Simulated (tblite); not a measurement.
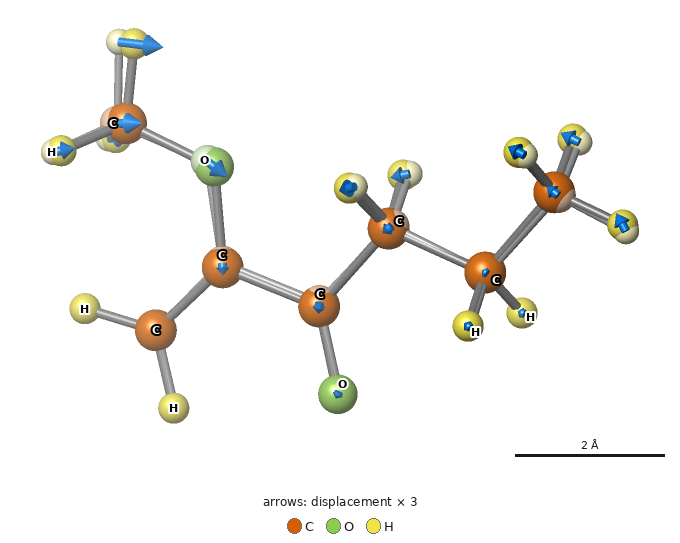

This is a relaxation of C$_{7}$H$_{12}$O$_{2}$. The starting structure is drawn faded, the final one solid; blue arrows show the displacements, magnified 3 times. The two geometries are superimposed by the best rigid fit.

Style: ball-and-stick. Shown at a tilt.

Theory: GFN2-xTB geometry optimisation, gas phase (tblite 0.8.0). 

**Which element moves most?**

Hydrogen: up to 0.22 Å, against 0.13 Å for carbon.

**Describe the change and its energy.**

The energy falls by 2.77 kcal/mol in 50 geometry steps. An H atom moves most after the best rigid fit: 0.22 Å. By element the largest moves are H 0.22 Å, C 0.13 Å, O 0.12 Å. Some distances before and after: C–O 1.386 → 1.361 Å, C–O 1.231 → 1.209 Å, C–H 1.093 → 1.075 Å, C–C 1.349 → 1.334 Å. Bond angles that change, for instance: O–C–C 116.9° → 113.3°, H–C–H 109.6° → 106.6°, H–C–H 111.7° → 109.2°. The run took 0.42 s on 1 thread of Intel(R) Xeon(R) Processor @ 2.70GHz, on a shared host.
